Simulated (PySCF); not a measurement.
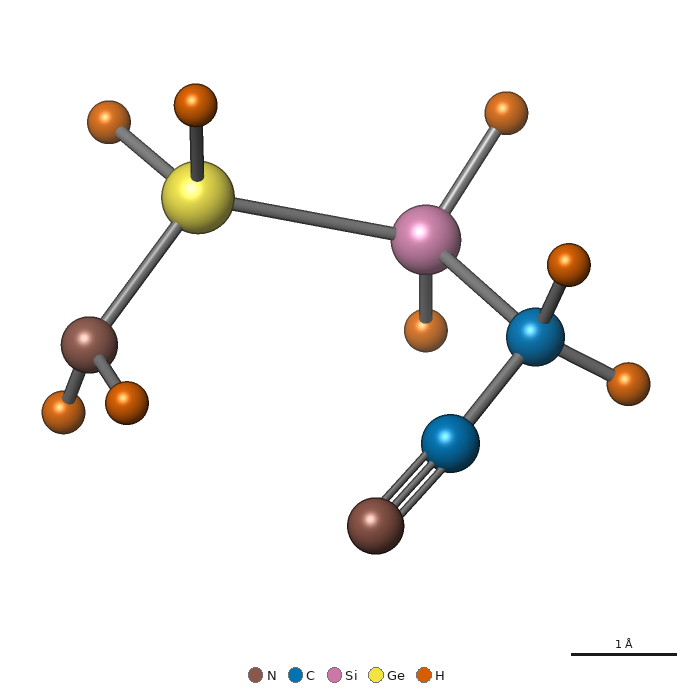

A ball-and-stick model of a molecule. Multiple sticks mark multiple bonds (one Kekulé form).

The geometry was computed by an optimisation with GFN2-xTB. No frequency run is at hand to confirm it as a minimum.

Which formula does it have?

Answer. C2H8GeN2Si, 14 atoms: 2 carbon, 8 hydrogen, 1 germanium, 2 nitrogen and 1 silicon.

Name functional groups in it.

Answer. Among them: nitrile, Si–H bond.

What is its SMILES?

Answer. N#CC[SiH2][GeH2][NH2]

What is the point group of this geometry?

Answer. C1.

How many bonds of each kind are drawn?

Answer. 2 C–H, 2 Si–H, 2 Ge–H, 2 N–H, 1 C–N, 1 C–C, 1 C–Si, 1 Ge–Si, 1 Ge–N.

More results for the same structure follow; atom numbers are the same in all pictures, views and colours differ.

Shape

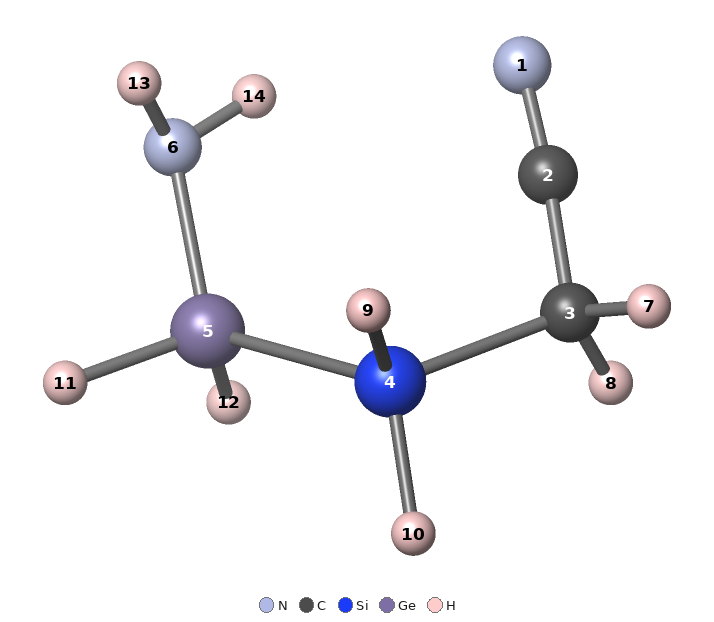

No frequency run is at hand to confirm it as a minimum.

List the bonds and their lengths.

```csv
bond,length (Å)
N1–C2,1.146
C2–C3,1.424
C3–Si4,1.930
C3–H7,1.090
C3–H8,1.091
Si4–Ge5,2.362
Si4–H9,1.469
Si4–H10,1.465
Ge5–N6,1.815
Ge5–H11,1.510
Ge5–H12,1.510
N6–H13,1.012
N6–H14,1.013
```

Dipole moment

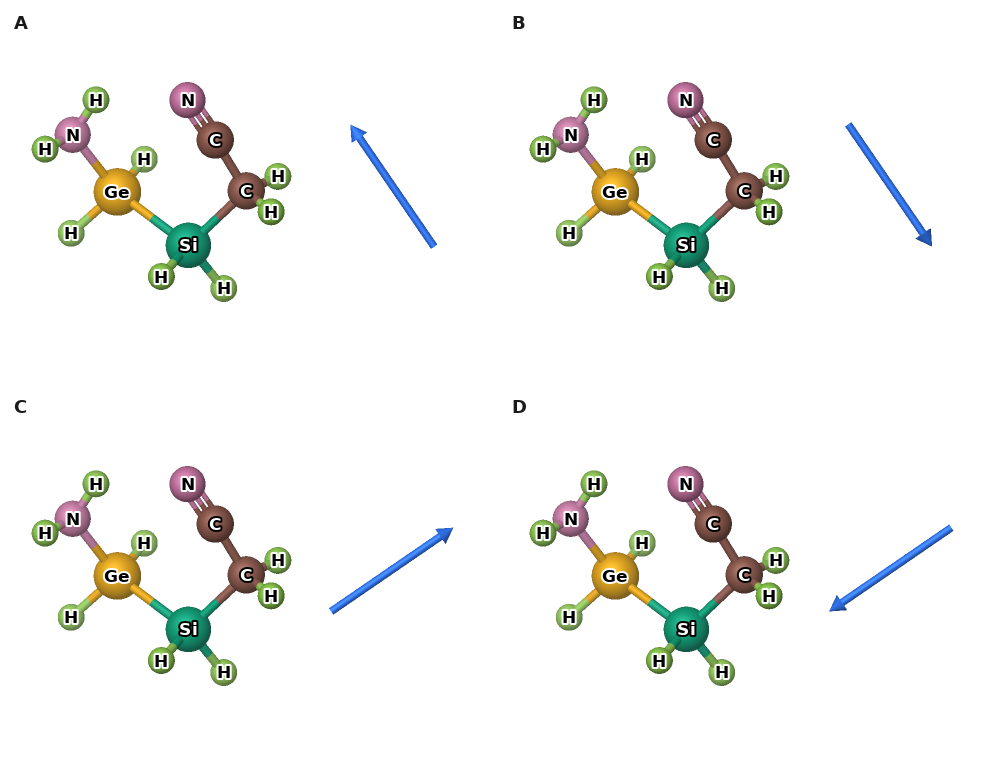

The same molecule four times, each with an arrow. No frequency run is at hand to confirm it as a minimum. Method: B3LYP/pcJ-1 (pcSseg-1 on Ge), gas phase (PySCF 2.14.0).

Which arrow points along the dipole moment, from the negative to the positive end?

Answer. B. The dipole moment is 3.47 D.

Spin–spin coupling

No frequency run is at hand to confirm it as a minimum. Properties computed with B3LYP/pcJ-1 (pcSseg-1 on Ge) indirect spin-spin coupling, non-relativistic, gas phase (PySCF 2.14.0). Isotopes: 13C, 1H, 15N, 29Si.

Give the spin–spin coupling constants of these pairs, with the number of bonds between them: N1/C2, N6/H14, N6/H13, N1/C3, Si4/H11, Si4/H12, Si4/H7, Si4/H8, Si4/N6, N6/H12, N1/H7, N1/Si4, Si4/H13.

```
    pair  bonds apart  J (Hz)
  N1, C2            1   −22.1
 N6, H14            1   −71.1
 N6, H13            1   −69.6
  N1, C3            2     3.4
Si4, H11            2   −30.0
Si4, H12            2   −27.9
 Si4, H7            2     6.6
 Si4, H8            2     5.9
 Si4, N6            2    −1.2
 N6, H12            2    −7.7
  N1, H7            3    −1.7
 N1, Si4            3     1.0
Si4, H13            3     2.2
```

Quadrupole coupling

No frequency run is at hand to confirm it as a minimum. Electric field gradients from the ground-state density, B3LYP/pcJ-1 (pcSseg-1 on Ge) (PySCF 2.14.0), non-relativistic apart from any core potentials.

Give the largest field-gradient component, the quadrupole coupling constant and the asymmetry for 14N at N1 (Q = 20.44 mb), 73Ge at Ge5 (Q = −196 mb), 14N at N6 (Q = 20.44 mb).

```tsv
atom	V_zz (a.u.)	e²qQ/h (MHz)	η
N1	−0.917	−4.40	0.14
Ge5	0.476	−21.9	0.45
N6	−0.927	−4.45	0.11
```

The geometry is semi-empirical. Around Ge, Si such bond lengths and angles can be off by a tenth of an ångström or more and by several degrees, and values that hang on the shape move with them.

Cost: the PySCF run behind this (14 atoms in its input) needed 2.7 min on one thread of Arm Neoverse N1, with a peak memory of 1.1 GiB. The host was shared with other jobs.
